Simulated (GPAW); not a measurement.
# Screening of a field by In2Te2 monolayer, part 2 of 2

Wanted: the out-of-plane polarisability of In2Te2 monolayer.

GPAW 26.7.0; GPAW, PAW setups; layer in a repeated cell with vacuum, relaxation of atoms and in-plane cell (the session's first sound run).

So far. Step 8 (In a field): The dipole is now 0.0719 e Å, against 9.2e-5 in the run without a field.

### Step 9. Field on

Level of this step: GPAW, PAW setups; slab in vacuum (GPAW).

The input, run.py:

```python
import json
import numpy as np
from ase import Atoms
from gpaw import GPAW, PW
from gpaw.external import ConstantElectricField

slab = Atoms(
    ['Te', 'In', 'In', 'Te'],
    positions=[
        [-0.00000, 2.52067, 8.00000],
        [-0.00000, 0.00000, 9.38422],
        [0.00000, 0.00000, 12.20074],
        [0.00000, 2.52067, 13.58494]],
    cell=[[4.36592, -0.0, 0.0], [-2.18296, 3.781, 0.0], [0.0, 0.0, 21.5849]],
    pbc=[True, True, False])

slab.calc = GPAW(mode=PW(400), xc='PBE', kpts={'size': (9, 9, 1), 'gamma': True},
                 occupations={'name': 'fermi-dirac', 'width': 0.05}, nbands='160%',
                 convergence={'density': 1e-05}, maxiter=200,
                 poissonsolver={'dipolelayer': 'xy'},
                 external=ConstantElectricField(0.2, [0, 0, 1]),
                 symmetry={'tolerance': 1e-3}, txt='slab.txt')
result = {}
energy = slab.get_potential_energy()
fermi = slab.calc.get_fermi_level()
v = slab.calc.get_electrostatic_potential().mean((0, 1)) - fermi
n = slab.calc.get_pseudo_density().mean((0, 1))
L = slab.cell[2, 2]
z = np.arange(len(v)) * L / len(v)
low, high = slab.positions[:, 2].min(), slab.positions[:, 2].max()
below, above = np.interp([low - 5.8, high + 5.8], z, v)
slopes = [np.interp(x, z, np.gradient(v, z)) for x in (low - 5.8, high + 5.8)]
eps = np.array([[slab.calc.get_eigenvalues(k, s) for k in range(len(slab.calc.get_ibz_k_points()))]
                for s in range(slab.calc.get_number_of_spins())]) - fermi
top, bottom = eps[eps < 0].max(), eps[eps > 0].min()
dipole = slab.get_dipole_moment()[2]
print(f'energy {energy:.4f} eV, Fermi level {fermi:.4f} eV, dipole {dipole:.5f} e A')
print(f'potential 5.8 A off the faces, from the Fermi level: lower {below:.4f} eV, upper {above:.4f} eV')
print(f'slope of the potential there: lower {slopes[0]:.5f}, upper {slopes[1]:.5f} eV/A')
print(f'nearest levels on the mesh: {top:.4f} and {bottom:.4f} eV')
print('magnetic moment', round(slab.get_magnetic_moment(), 3))
result.update(energy=energy, fermi=fermi, dipole=dipole, below=below, above=above, slopes=slopes, edges=[top, bottom],
              z=z.tolist(), v=v.tolist(), n=n.tolist(), positions=slab.positions.tolist(),
              forces=slab.get_forces(apply_constraint=False).tolist(), moments=slab.get_magnetic_moments().tolist())
json.dump(result, open('result.json', 'w'))
```

Run with:

```sh
> OMP_NUM_THREADS=1 OPENBLAS_NUM_THREADS=1 python run.py
```

Output:

```text
energy -13.0670 eV, Fermi level -0.9763 eV, dipole 0.14386 e A
potential 5.8 A off the faces, from the Fermi level: lower 5.4701 eV, upper 3.8932 eV
slope of the potential there: lower -0.00001, upper -0.00001 eV/A
nearest levels on the mesh: -0.7441 and 0.6345 eV
magnetic moment 0.0
```

Wall time 2.6 min (1 thread of Arm Neoverse V2, shared host); peak memory 0.41 GiB.

The electrostatic potential energy of an electron (without an applied field's), less the Fermi level, planar mean oscillates, so the rows of the table below give means over windows of 2.05 Å about each position, cut where the curve ends. Its maxima inside the range that stand out by 2 % of the span (Å: eV): 2.4: 5.47, 8.7: -5.82, 10.8: 2.47, 12.8: -6.59. Its minima: 8.0: -12.4, 9.4: -10.4, 12.2: -10.9, 13.6: -13.5.

Electrostatic potential energy of an electron (without an applied field's), less the Fermi level, planar mean against z; means over each step:

| z (Å) | electrostatic potential energy of an electron (without an applied field's), less the Fermi level, planar mean (eV) |
| --- | --- |
| 1.02 | 5.40 |
| 3.07 | 5.47 |
| 5.12 | 5.42 |
| 7.17 | -1.63 |
| 9.22 | -6.76 |
| 11.28 | -1.80 |
| 13.32 | -8.73 |
| 15.37 | 3.00 |
| 17.42 | 3.89 |
| 19.47 | 3.89 |

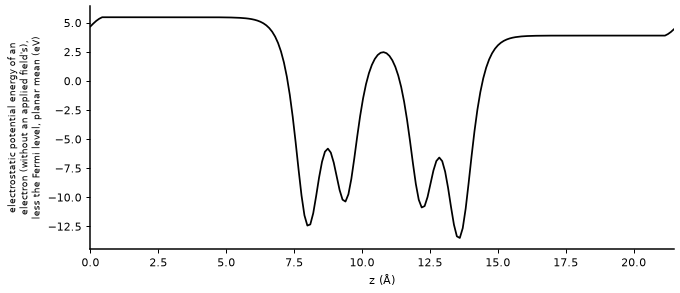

Electrostatic potential energy of an electron (without an applied field's), less the Fermi level, planar mean, plotted against z.

The dipole is now 0.144 e Å, against 9.2e-5 in the run without a field.

### Step 10. In a field

run.py: that of step 9 with these lines changed.

```diff
@@ -20,3 +20,3 @@
                  poissonsolver={'dipolelayer': 'xy'},
-                 external=ConstantElectricField(0.2, [0, 0, 1]),
+                 external=ConstantElectricField(0.3, [0, 0, 1]),
                  symmetry={'tolerance': 1e-3}, txt='slab.txt')
```

Output:

```text
energy -13.0849 eV, Fermi level -0.9797 eV, dipole 0.21585 e A
potential 5.8 A off the faces, from the Fermi level: lower 5.8702 eV, upper 3.5041 eV
slope of the potential there: lower -0.00003, upper -0.00001 eV/A
nearest levels on the mesh: -0.7441 and 0.6342 eV
magnetic moment 0.0
```

Wall time 2.6 min (1 thread); peak memory 0.41 GiB.

The dipole is now 0.216 e Å, against 9.2e-5 in the run without a field.

### Step 11. The series

The members are put on one axis.

This step: induced dipole against applied field (GPAW 26.7.0).

The dipole along the normal by field:

| field (V/Å) | dipole along the normal (e·Å) |
| --- | --- |
| -0.200 | -0.144 |
| -0.100 | -0.0719 |
| -0.050 | -0.0360 |
| 0.000 | 9.2e-5 |
| 0.050 | 0.0360 |
| 0.100 | 0.0719 |
| 0.200 | 0.144 |
| 0.300 | 0.216 |

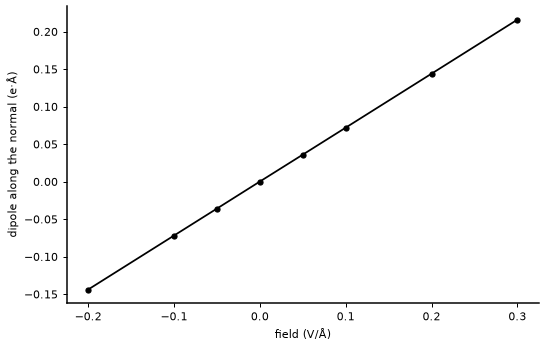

Dipole along the normal against field.

### Step 12. A changed run

One more run, with changed settings.

This step: GPAW, PAW setups; slab in vacuum (GPAW 26.7.0).

run.py: that of step 10 with these lines changed.

```diff
@@ -4,3 +4,2 @@
 from gpaw import GPAW, PW
-from gpaw.external import ConstantElectricField
 
@@ -18,5 +17,4 @@
                  occupations={'name': 'fermi-dirac', 'width': 0.05}, nbands='160%',
-                 convergence={'density': 1e-05}, maxiter=200,
+                 convergence={'density': 1e-05}, maxiter=50,
                  poissonsolver={'dipolelayer': 'xy'},
-                 external=ConstantElectricField(0.3, [0, 0, 1]),
                  symmetry={'tolerance': 1e-3}, txt='slab.txt')
@@ -30,4 +28,4 @@
 low, high = slab.positions[:, 2].min(), slab.positions[:, 2].max()
-below, above = np.interp([low - 5.8, high + 5.8], z, v)
-slopes = [np.interp(x, z, np.gradient(v, z)) for x in (low - 5.8, high + 5.8)]
+below, above = np.interp([low - 1.0, high + 1.0], z, v)
+slopes = [np.interp(x, z, np.gradient(v, z)) for x in (low - 1.0, high + 1.0)]
 eps = np.array([[slab.calc.get_eigenvalues(k, s) for k in range(len(slab.calc.get_ibz_k_points()))]
@@ -37,3 +35,3 @@
 print(f'energy {energy:.4f} eV, Fermi level {fermi:.4f} eV, dipole {dipole:.5f} e A')
-print(f'potential 5.8 A off the faces, from the Fermi level: lower {below:.4f} eV, upper {above:.4f} eV')
+print(f'potential 1.0 A off the faces, from the Fermi level: lower {below:.4f} eV, upper {above:.4f} eV')
 print(f'slope of the potential there: lower {slopes[0]:.5f}, upper {slopes[1]:.5f} eV/A')
```

Output:

```text
energy -13.0526 eV, Fermi level -0.9736 eV, dipole 0.00009 e A
potential 1.0 A off the faces, from the Fermi level: lower 1.9388 eV, upper 1.9309 eV
slope of the potential there: lower -7.36846, upper 7.36777 eV/A
nearest levels on the mesh: -0.7442 and 0.6346 eV
magnetic moment 0.0
```

The job ended after 46 s (1 thread; peak memory 0.25 GiB).

The run finished. A setting was moved off its sound value on purpose, so it serves as a test and not as the result.

The fault put into the input: the potential probed 1 A off the face (probe = 1.0).

### Step 13. Summary of results

```
work function, upper and lower face (Fermi level placed in the gap by the smearing) : 4.673 and 4.681 eV
ionisation energy from the upper face (highest filled level on the mesh)            : 5.42 eV
electron affinity from the upper face (lowest empty Kohn-Sham level on the mesh)    : 4.04 eV
dipole along the normal                                                             : 9.2e-5 e Å, near the numerical noise
induced dipole per field                                                            : 0.719 e Å per V/Å
out-of-plane polarisability per area, α/(ε0 A)                                      : 7.89 Å
```

The field induces 0.719 e Å per V/Å, a polarisable thickness α/(ε0 A) of 7.89 Å beside 5.58 Å between the outermost nuclei. A perfect conductor would give the distance between its two image planes; a dielectric of thickness t gives t(1 - 1/ε). The levels nearest the Fermi level on the mesh lie 1.38 eV apart, so the slab is gapped there: the smearing puts the Fermi level inside the gap, and from either face the ionisation energy is the work function plus 0.74 eV. Both are Kohn-Sham levels on the mesh, and semilocal gaps are too small, so the affinity tends to come out too large and the ionisation energy too small. The induced dipole is linear in the field over this range. With elements this heavy, spin-orbit coupling can move band edges by tenths of an eV. The layer's cell and atoms come from the relaxation; spin-orbit coupling and temperature are left out.

[Logs are printed without paths, hosts, clocks, repeated set-up lines and the standing remarks that a program may print on its own settings, such as how far it seeks lower states.]

[Hosts, paths, dates, database ids (printed as entryN), source tags and the programs' standing remarks are cut or masked in the printed files.]
